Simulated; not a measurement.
# Structure: F-CC-F chair 5 layers

F-CC-F chair 5 layers; a = 2.598 Å in the plane. This is the relaxed structure, by PBE with D3(BJ) dispersion.

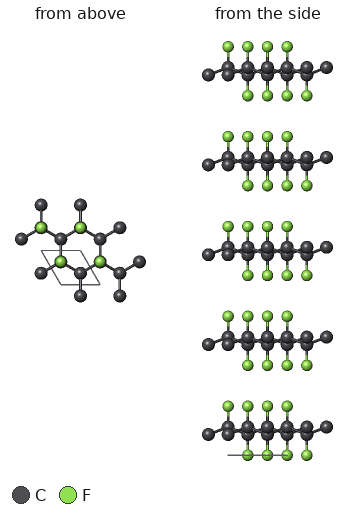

Five layers lie on one another. The gap between them, from the highest nuclei of one to the lowest of the next, measures 2.69 or 2.70 Å, and no bonds cross it. The closest atoms on its two sides are 3.09 Å apart. Around each C lie three C and one F, at the corners of a distorted tetrahedron, 1.37–1.58 Å away.

Run time: 3.3 min on 8 threads of Arm Neoverse V2, shared host (cell relaxation, PBE-D3(BJ), CF, 20 atoms, k-mesh 18×18×1, cutoff 420 eV).
